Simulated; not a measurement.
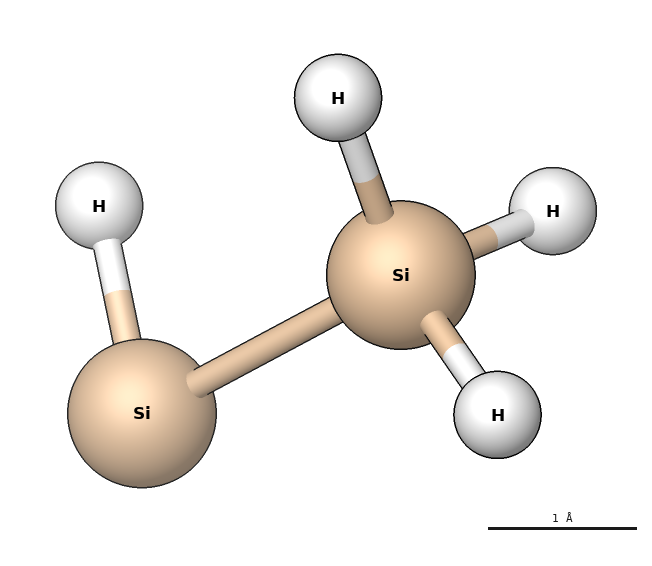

Ball-and-stick drawing of a structure. Every bond is drawn as one stick, whatever its order.

Computed geometry: PBE0-D4/def2-TZVP optimisation.

Q: Which formula does it have?

A: Si2H4, 6 atoms: 2 silicon and 4 hydrogen.

Q: How many bonds of each kind are drawn?

A: 4 Si–H, 1 Si–Si. Sticks follow a distance rule.

Run time: the PBE0-D4/def2-TZVP relaxation behind this (6 atoms in its input) took 12 s (wall time) on 2 threads of Arm Neoverse V2. The host was shared, and the program was a development build.
